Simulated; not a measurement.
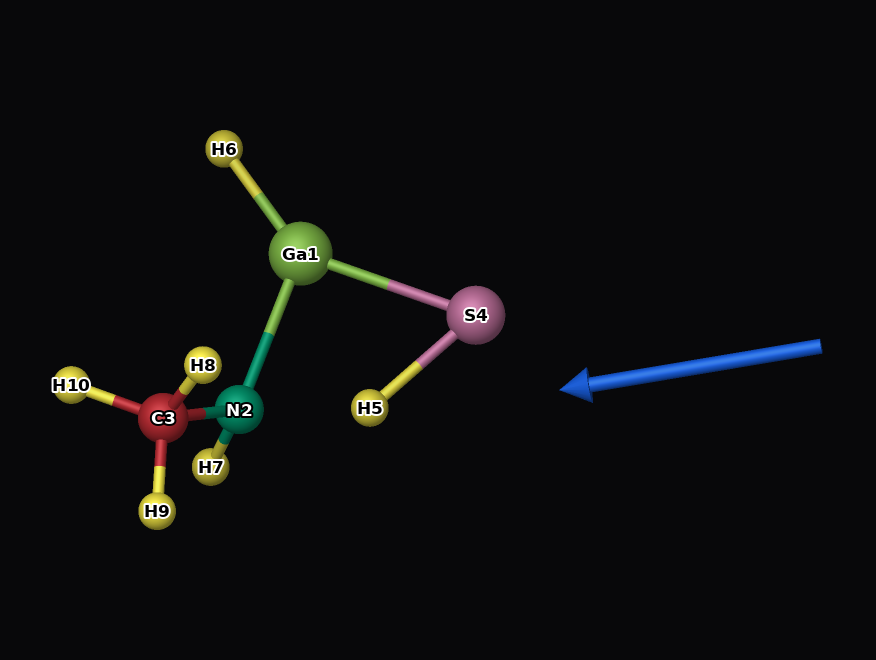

The arrow beside the molecule shows the direction of the dipole moment, from the negative to the positive end (its length means nothing). The geometry was computed by a saddle-point search with PBE0-D4/def2-TZVP. Method: RKS PBE0-D4/def2-TZVP.

Estimate the dipole moment.

4.02 D; it points from the side of S4 to the side of H10 (the outermost atoms at the two ends).

Run time: the PBE0-D4/def2-TZVP vibrational analysis behind this (10 atoms in its input) took 2.4 min of wall time on 4 threads of Arm Neoverse V1. The host was shared, so the time is rough. The program was a development build.
